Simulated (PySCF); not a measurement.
**C₄H₁₁ClSi₂: density, localisation and related maps**

The calculation's input:

```
{"job": {"kind": "nmr", "xc": "PBE0", "basis": "pcSseg-1"}, "charge": 0, "multiplicity": 1}
C      0.686024     2.128924    -0.657536
C      0.254106     0.987978     0.255282
Si     1.661500    -0.125825     0.962601
C      0.767917    -1.633780     0.178631
Si    -0.583964    -0.522325    -0.597953
C     -2.335974    -0.889340     0.069098
Cl    -2.899560    -2.419311    -0.652578
H      1.259678     2.871768    -0.104884
H     -0.176501     2.627785    -1.097647
H      1.309067     1.756679    -1.467619
H     -0.365275     1.413124     1.048407
H      1.761166    -0.145438     2.423278
H      2.974254     0.148730     0.377804
H      0.395352    -2.357818     0.898503
H      1.365591    -2.191612    -0.535947
H     -0.657074    -0.483669    -2.060513
H     -2.357612    -1.028339     1.146876
H     -3.067455    -0.131213    -0.197460
```

Launched as:

```sh
OMP_NUM_THREADS=1 python probes_run.py task.json out
```

Geometry: GFN2-xTB.

The calculation used PySCF, PBE0/pcSseg-1, SCF density, gas phase, non-relativistic.

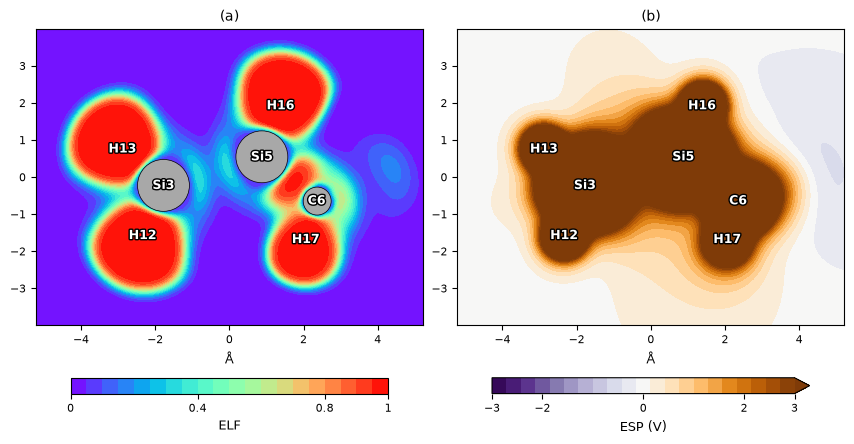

Figure 1. (a) ELF; (b) molecular electrostatic potential on the plane of atoms C6, Si5 and H16. Grey discs cover the atomic cores in the ELF map.

### What does the map show?

- The plane passes through Si, C and H nuclei.
- C–Si (1.91 Å): the ELF peaks at about 1 between the atoms: a shared electron pair.
- C–H (1.09 Å): the ELF climbs to about 1 towards the hydrogen, as it does in any bond to H; an ordinary covalent bond to hydrogen.
- Si–H (1.46 Å): the ELF climbs to about 1 towards the hydrogen.
- In this plane, outside the dense part of the molecule, the potential is most negative (−0.4 V) near Cl7, which lies off the plane.

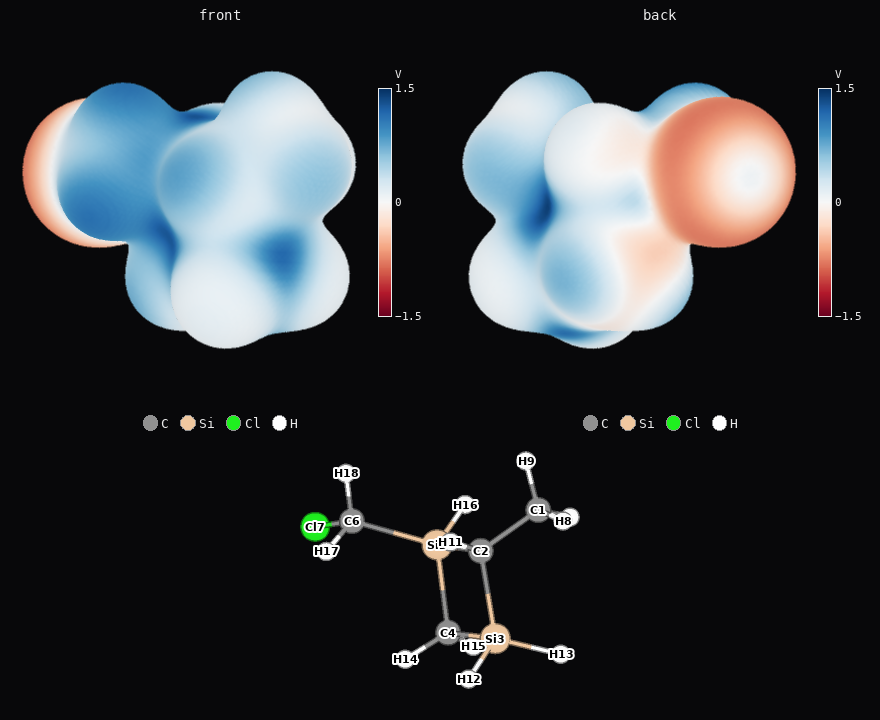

Figure 2. The electrostatic potential painted on the density surface at 0.002 e/bohr³, seen from the front and from behind; the colour scale runs from red (negative) to blue (positive). The bare structure is drawn below in the same view.

### Where is the surface potential most negative and most positive?

The most negative region (about −0.8 V) lies over Cl7, the most positive (about +1.3 V) over Si3 and Si5.

### How polar is the molecule by this calculation?

Its dipole moment is 2.00 D.

Timing: the PBE0/pcSseg-1 NMR shielding run behind this (18 atoms in its input) needed 77 s on one thread of Arm Neoverse N1, with a peak memory of 0.92 GiB. The host was shared, so the time is rough.
